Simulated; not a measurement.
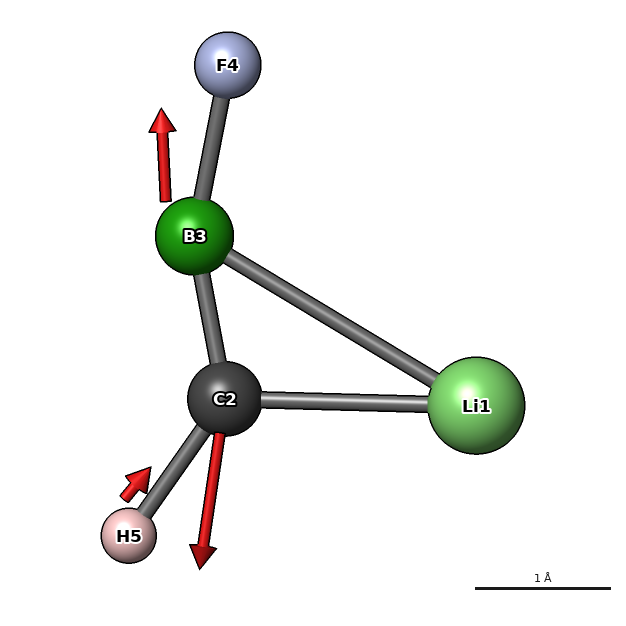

Arrows show the forces on the atoms, 0.08 Å of arrow for 1 eV/Å; forces under a tenth of the largest aren't drawn. Level of theory: ωB97M-V/def2-TZVPP.

**On which atom is the force largest, and how large is it?**

On C2: 13.02 eV/Å.

**Along which bond is the force strongest?**

C2–B3, now 1.229 Å: the forces push its atoms apart, so a first step downhill lengthens it.

List the force components in the frame of the picture (x right, y up, z towards the viewer), in eV/Å.

```
atom     Fx      Fy     Fz
 Li1   0.26   −0.10   0.02
  C2  −1.90  −12.82  −1.26
  B3  −0.44    8.80   0.68
  F4  −0.49    1.03  −0.17
  H5   2.56    3.09   0.73
```

The wB97M-V/def2-TZVPP run behind this (5 atoms in its input) took 1.4 s (wall time) on 4 threads (processor not recorded). The program was a development build.
